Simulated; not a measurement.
C₂W₂

The calculation's input:

```
crystal:
  periodic: [false, false, false]
  atoms:
    - {symbol: W, position_ang: [0.128468, -1.279896, -0.099201]}
    - {symbol: W, position_ang: [-0.192326, 1.272016, -0.097344]}
    - {symbol: C, position_ang: [1.278096, 0.160898, -0.312901]}
    - {symbol: C, position_ang: [-1.214237, -0.153009, 0.509446]}
basis:
  gaussian: {orbitals: def2-TZVP, initial_orbitals: start.molden}
hamiltonian: {xc: pbe0, dispersion: d4}
scf: {omitted_lower_state_checks: [starts]}
output: {orbitals: {seedname: orbitals}}
```

Run with:

```sh
dft run in.yaml --threads 4 --pin off --events-out ev --progress --plain --max-ram 3916MiB
```

Geometry: PBE0-D4/def2-TZVP; core potentials replace the inner electrons of W.

These are results of RKS PBE0-D4/def2-TZVP, not measurements.

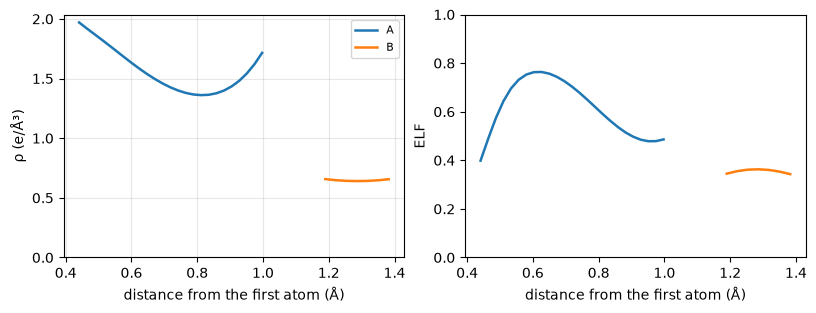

Figure 1. Electron density and ELF along straight lines between neighbouring atoms. The curves leave out the atomic cores.

> Which curve belongs to which contact (C–W and W–W)? The first atom named is at distance zero.

Curve A: C–W (1.86 Å): ρ at the midpoint is about 1.5 e/Å³; the ELF peaks at about 0.75 in the valence shell of C, 0.6 Å from its nucleus, and is about 0.50 at the midpoint. Curve B: W–W (2.57 Å): the density is about 0.64 e/Å³ at the midpoint; the ELF is about 0.35 at the midpoint.

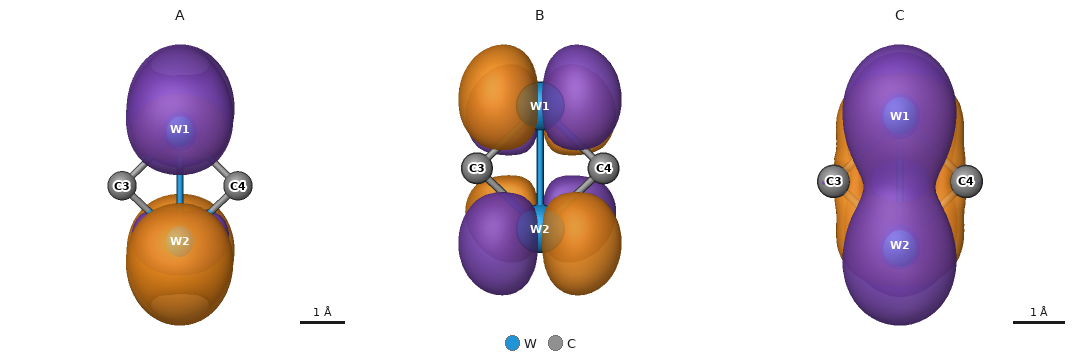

Figure 2. Three frontier orbitals at ±0.08 Å⁻³ᐟ² (orange and purple are the two phases), in no order.

> Order the three orbitals by energy and name them.

C is the HOMO−1 (−6.15 eV). By Hirshfeld shares it lies mainly on W1 (about 45 %) and W2 (about 45 %). A is the HOMO (−5.08 eV). Its weight (Hirshfeld) is mainly on W1 (about 50 %) and W2 (about 50 %). B is the LUMO (−3.09 eV). Its weight (Hirshfeld) is mainly on W1 (about 45 %) and W2 (about 45 %).

> What is the HOMO–LUMO gap?

1.99 eV between the orbital energies.

Run time: a run of the PBE0-D4/def2-TZVP single point behind this (4 atoms in its input) took 1.9 s of wall time on 4 threads of Arm Neoverse V1. The host was shared with other jobs. The program was a development build.
